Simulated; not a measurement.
# How GePt absorbs and reflects light

Aim: the dielectric function of GePt, and the optical constants that follow from it.

Method: DFT, PBE, plane-wave PAW, default files, scalar-relativistic, independent-particle optical response without local fields.

### Step 1. The structure

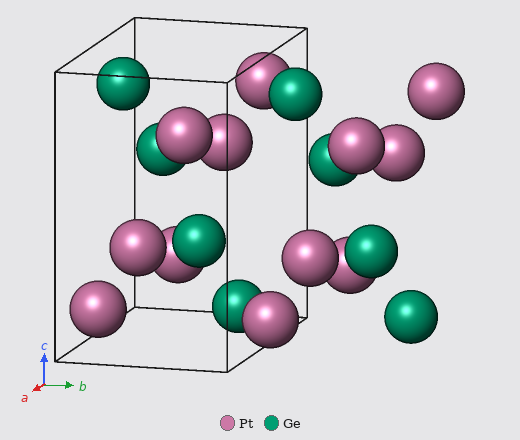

The starting structure, seen slightly off an axis (platinum pink, germanium teal). 1×2×1 cells are drawn. Some periodic images of atoms are drawn too.

As a file:

```cif
data_structure
_symmetry_space_group_name_H-M 'P 1'
_symmetry_Int_Tables_number 1
_cell_length_a 5.7190
_cell_length_b 3.6970
_cell_length_c 6.0840
_cell_angle_alpha 90.000
_cell_angle_beta 90.000
_cell_angle_gamma 90.000
_cell_volume 128.63
loop_
_atom_site_label
_atom_site_type_symbol
_atom_site_fract_x
_atom_site_fract_y
_atom_site_fract_z
_atom_site_occupancy
Pt1 Pt 0.00050 0.75000 0.80920 1
Pt2 Pt 0.49950 0.25000 0.30920 1
Pt3 Pt 0.50050 0.75000 0.69080 1
Pt4 Pt 0.99950 0.25000 0.19080 1
Ge5 Ge 0.81500 0.75000 0.41000 1
Ge6 Ge 0.68500 0.25000 0.91000 1
Ge7 Ge 0.31500 0.75000 0.09000 1
Ge8 Ge 0.18500 0.25000 0.59000 1
```

### Step 2. Ground state and bands

The self-consistent density comes first; it also tells whether there is a gap, which decides the occupations and the need for a Drude term.

This step: DFT, PBE, plane-wave PAW, default files, scalar-relativistic, ground state.

The input, input.yaml:

```yaml
crystal:
  lattice:
    - [5.719, 0.0, 0.0]
    - [0.0, 3.697, 0.0]
    - [0.0, 0.0, 6.084]
  atoms:
    - { symbol: Pt, position: [0.0005, 0.75, 0.8092] }
    - { symbol: Pt, position: [0.4995, 0.25, 0.3092] }
    - { symbol: Pt, position: [0.5005, 0.75, 0.6908] }
    - { symbol: Pt, position: [0.9995, 0.25, 0.1908] }
    - { symbol: Ge, position: [0.815, 0.75, 0.41] }
    - { symbol: Ge, position: [0.685, 0.25, 0.91] }
    - { symbol: Ge, position: [0.315, 0.75, 0.09] }
    - { symbol: Ge, position: [0.185, 0.25, 0.59] }
kpoints:
  mp_grid: { grid: [4, 6, 4] }
  band_path:
    path:
      - [[0.0, 0.0, 0.0], [0.0, -0.5, 0.0], [-0.5, -0.5, 0.0], [-0.5, 0.0, 0.0], [0.0, 0.0, 0.0], [0.0, 0.0, -0.5], [0.0, -0.5, -0.5], [-0.5, -0.5, -0.5], [-0.5, 0.0, -0.5], [0.0, 0.0, -0.5]]
      - [[-0.5, 0.0, 0.0], [-0.5, 0.0, -0.5]]
      - [[0.0, -0.5, -0.5], [0.0, -0.5, 0.0]]
      - [[-0.5, -0.5, 0.0], [-0.5, -0.5, -0.5]]
    npoints: 5
scf:
  occupations: { method: fermi_dirac, width: 0.05 }
  n_extra_bands: 12
hamiltonian:
  xc: pbe
  pseudopotentials: { kind: paw }
output:
  forces: true
  stress: true
  populations: true
  write_bands: true
  write_density: true
  write_potential: true
  elf: true
  volumetric_format: npy
```

On the command line:

```
$ dft run input.yaml --threads 4 --pin off --max-ram 8192MiB --backend cpu --events-out ev --progress --plain --runs-dir out
```

Numbers of over 12 decimals in the logs are rounded to 6 here.

The log of the run:

```text
scf.n_extra_bands = 12 over 64 filled bands (N_el = 128.0): the run solves 76 bands
Engine: dft, x86_64-unknown-linux-gnu
Pseudopotentials: kind: paw
Pseudopotential: Pt, paw, valence charge 18, recommended cutoff 420 eV (normal), Pt.paw
Pseudopotential: Ge, paw, valence charge 14, recommended cutoff 420 eV (normal), Ge.paw
Functional definition: PBE
  parameter kappa = 0.804
  parameter beta = 0.066725
  exchange = pbe_x(kappa = kappa, mu = beta*pi^2/3)
  correlation = pbe_c(beta = beta)
Crystal: 8 atoms, lattice volume = 128.635 Å³
Basis set: ecut = 420 eV, 2527 PW (Γ), exchange–correlation on 80×50×90 points (8 copies of the dense FFT grid, shifted against one another)
Bands: 76, of which v1, the nominal top of the filled ones, is band 64 counted from 1 (63 counted from 0)
Symmetry: 8 space group operations
Space group: Pnma (ITA 62), of the structure as read, at distance tolerance 5.0e-5 Å
k-points: 36 of 96
Non-local potential: Pt, projectors of the file, l = 0: 3, l = 1: 2, l = 2: 2, l = 3: 1
Non-local potential: Ge, projectors of the file, l = 0: 2, l = 1: 2, l = 2: 3, l = 3: 1
PAW form: soft (Blöchl's): semilocal exchange-correlation on the pseudo side does not see the compensation charge
PAW one-centre angular grid: Pt, 590 points (default); XC on 64 Gauss nodes
PAW one-centre angular grid: Ge, 590 points (default); XC on 64 Gauss nodes
Initial density: superposition of atomic densities (neutral atoms: chi_scale 0, normalization atom), corrected by the library's trained network
Initial wavefunctions: pseudopotential atomic-orbital guess
Functional: x = pbe(κ = 0.804, μ = 0.219515), c = pbe(β = 0.066725)
SCF iter   1: F=—  HF=-67275.593226 eV  |F-HF|=—  |Δ(HF+E_count)|=         —  Δρ=3.07e-3  dr2=3.98e-3  ethr=1.77e-3  ⟨swp⟩=5.8  Hψ=8925  notcnv=0  defer=33
preconditioner: auto → Kerker (q_TF=auto, 2.726 Å⁻¹)  [metal: Δε(μ)=0.040 eV  Ē_g=17.117 eV  σ=0.050 eV  W_gap=0.20  n_scr=42 (ndim 8)  ℏωp=32.1 eV  f_vac=0.001  D(μ)=2.53/eV (n_scr^D=10)]
SCF iter   2: F=—  HF=-67275.597750 eV  |F-HF|=—  |Δ(HF+E_count)|=   4.52e-3  Δρ=1.74e-3  dr2=1.25e-3  ethr=3.11e-6  ⟨swp⟩=3.3  Hψ=6161  notcnv=0  defer=55
SCF iter   3: F=—  HF=-67275.598664 eV  |F-HF|=—  |Δ(HF+E_count)|=   9.14e-4  Δρ=3.36e-4  dr2=1.02e-4  ethr=9.74e-7  ⟨swp⟩=3.0  Hψ=4864  notcnv=0  defer=55
SCF iter   4: F=—  HF=-67275.598650 eV  |F-HF|=—  |Δ(HF+E_count)|=   1.43e-5  Δρ=1.20e-4  dr2=1.07e-5  ethr=8.00e-8  ⟨swp⟩=2.0  Hψ=4311  notcnv=0  defer=55
SCF iter   5: F=—  HF=-67275.598592 eV  |F-HF|=—  |Δ(HF+E_count)|=   5.75e-5  Δρ=3.76e-5  dr2=1.63e-6  ethr=8.37e-9  ⟨swp⟩=2.0  Hψ=4052  notcnv=0  defer=55
SCF iter   6: F=—  HF=-67275.598592 eV  |F-HF|=—  |Δ(HF+E_count)|=   1.35e-7  Δρ=1.17e-5  dr2=1.98e-7  ethr=1.27e-9  ⟨swp⟩=2.0  Hψ=4289  notcnv=0  defer=55
SCF iter   7: F=-67275.598592 eV  HF=-67275.598592 eV  |F-HF|=5.01e-9  |Δ(HF+E_count)|=   2.46e-8  Δρ=3.51e-6  dr2=2.43e-8  ethr=7.81e-11  ⟨swp⟩=11.0  Hψ=16434  notcnv=0
SCF 1 converged in 7 iterations: F = -67275.598592 eV  dr2 = 2.43e-8
  greatest PAW one-centre occupation: 1.000 electrons in one spin orbital (limit 2), on the Pt atom at site 3 (counted from 0), in its partial waves of l = 0
NSCF: frozen V_eff on 64 k-points
SCF converged after 7 iterations
Free energy (F): -67275.598592 eV
Harris-Foulkes:  -67275.598592 eV  (|F-HF|=5.01e-9)
Internal energy: -67275.579142 eV  (E = F + TS)
E sigma→0 (E₀):  -67275.588867 eV
Entropy (-TS):   -0.019451 eV (-2.431 meV/atom)
Fermi energy:    18.090060 eV
--- Per-component energies (eV) ---
  E_band       = -1049.732085
  E_kinetic    = 3009.293627
  E_local      = -14977.352726  (includes V_loc(G=0)·N_el)
  E_nonlocal   = 2473.385751
  E_hartree    = 6166.825341
  E_xc         = -1355.797986
  E_vxc        = -1478.709634  (∫ρ·V_xc dr)
  E_paw        = -45898.455864  (= ΣΔE_a)
  E_vpaw       = -2410.008119  (= ΣTr[D̂ρ^β])
  E_aug_tail   = 0.002056  (compensation charges beyond the density's cutoff)
  E_ewald      = -16693.479340
  E_smearing   = -0.019451  (= −TS)
  E_closure    = 0.000000  (closes the sum)
  Σ components = -67275.598592   (vs F -67275.598592, Δ=0.00e0)
--- Forces (eV/Å), atoms counted from 1 ---
  atom   1  Pt    -0.08917912     0.00000000     0.02143511
  atom   2  Pt     0.08917912     0.00000000     0.02143511
  atom   3  Pt    -0.08917912     0.00000000    -0.02143511
  atom   4  Pt     0.08917912     0.00000000    -0.02143511
  atom   5  Ge     0.10122474     0.00000000     0.09065790
  atom   6  Ge    -0.10122474     0.00000000     0.09065790
  atom   7  Ge     0.10122474     0.00000000    -0.09065790
  atom   8  Ge    -0.10122474    -0.00000000    -0.09065790
  max |Σ_I F_I| component: 4.16e-17 eV/Å
--- Stress (GPa, compression-positive) ---
        8.674030       0.000000       0.000000
        0.000000       8.249053       0.000000
        0.000000       0.000000       7.913686
  P = ⅓ Tr σ = 8.2789 GPa (82.789 kbar)
--- Band table (eV; the first three rows and the last of 36) ---
  k-point 0: bands = [... 60 lower, 15.5894, 16.5541, 16.6556, 17.0856, 18.7234, 19.0419, 21.0938, 21.3094, ... 8 higher]
  k-point 1: bands = [... 60 lower, 16.1685, 16.3193, 17.2423, 17.5672, 19.1555, 19.2807, 20.5032, 20.5303, ... 8 higher]
  k-point 2: bands = [... 60 lower, 16.1992, 16.1992, 18.0816, 18.0816, 19.1271, 19.1271, 19.9818, 19.9818, ... 8 higher]
  k-point 35: bands = [... 60 lower, 15.5735, 15.5735, 15.5735, 15.5735, 20.5870, 20.5870, 20.5870, 20.5870, ... 8 higher]
--- Löwdin populations: 8 sites ---
  site symbol       q [e]
     0     Pt     17.6248
     1     Pt     17.6248
     2     Pt     17.6248
     3     Pt     17.6248
     4     Ge     14.2358
     5     Ge     14.2358
     6     Ge     14.2358
     7     Ge     14.2358
  spilling = 0.004356 (of n_electrons = 128.000000)
```

The job ended after 12 s (4 threads of AMD EPYC 9R14 (Zen 4), shared host; peak memory 0.93 GiB).

This step gave:

- free energy: -67275.5986 eV
- Fermi energy: 18.09 eV
- electrons: 128
- symmetry operations: 8
- pressure: 8.279 GPa
- volume: 128.6 Å³
- gap on the path: 0 eV

There are states at the Fermi level within the smearing, so the occupations stay smeared and the carriers get a Drude term. The cell is left with a pressure of 8.3 GPa and forces up to 0.14 eV/Å, as it stands unrelaxed at this level.

Electronic bands along the path, in eV, zero at the Fermi level; # counts the bands kept:

```
    point    #25    #26    #27    #28    #29    #30   #31   #32
        Γ  -2.50  -1.54  -1.43  -1.00   0.63   0.95  3.00  3.22
        X  -2.60  -2.60  -1.68  -1.68  -0.15  -0.15  2.08  2.08
        S  -1.95  -1.95  -1.95  -1.95   0.63   0.63  0.63  0.63
        Y  -2.51  -2.51   0.04   0.04   1.28   1.28  2.28  2.28
        Γ  -2.50  -1.54  -1.43  -1.00   0.63   0.95  3.00  3.22
        Z  -1.89  -1.89  -0.01  -0.01   1.04   1.04  1.89  1.89
        U  -2.54  -2.54  -2.18  -2.18   0.49   0.49  1.09  1.09
        R  -2.52  -2.52  -2.52  -2.52   2.50   2.50  2.50  2.50
        T  -1.41  -1.41   0.70   0.70   1.84   1.84  2.61  2.61
        Z  -1.89  -1.89  -0.01  -0.01   1.04   1.04  1.89  1.89
jump to Y  -2.51  -2.51   0.04   0.04   1.28   1.28  2.28  2.28
        T  -1.41  -1.41   0.70   0.70   1.84   1.84  2.61  2.61
jump to U  -2.54  -2.54  -2.18  -2.18   0.49   0.49  1.09  1.09
        X  -2.60  -2.60  -1.68  -1.68  -0.15  -0.15  2.08  2.08
jump to S  -1.95  -1.95  -1.95  -1.95   0.63   0.63  0.63  0.63
        R  -2.52  -2.52  -2.52  -2.52   2.50   2.50  2.50  2.50
```

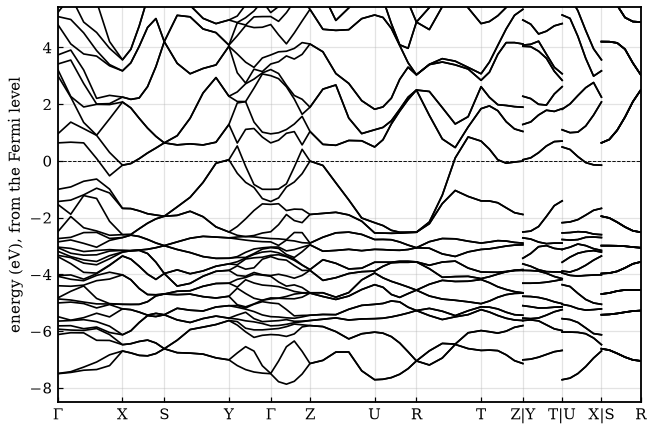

Electronic bands along the path.

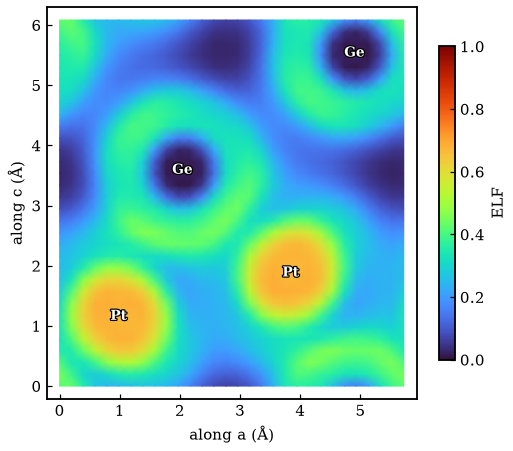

ELF in the ac plane at fractional y = 0.250, with atoms of Pt and Ge within 0.2 Å of it. It is the smooth field of the valence electrons, not physical close to the nuclei. The map starts off the cell's origin, so that atoms lie inside it.

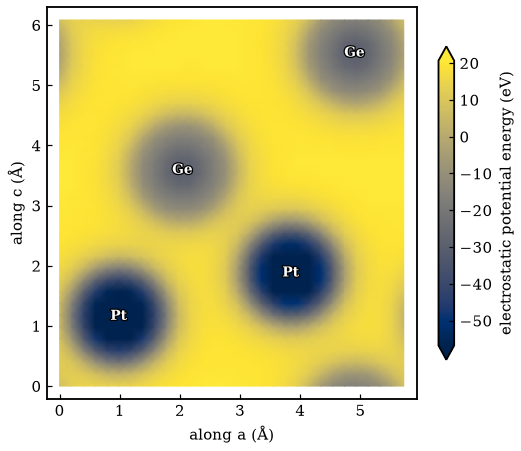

Electrostatic potential energy in the ac plane at fractional y = 0.250, with atoms of Pt and Ge within 0.2 Å of it. With pseudopotentials it is smooth inside the atoms' cores, unlike the true potential. The map starts off the cell's origin, so that atoms lie inside it.

(Continued in part 2 of 2.)

[Logs are printed without paths, hosts, clocks, repeated set-up lines and the standing remarks that a program may print on its own settings, such as how far it seeks lower states.]

[Hosts, paths, dates, database ids (printed as entryN), source tags and the programs' standing remarks are cut or masked in the printed files.]
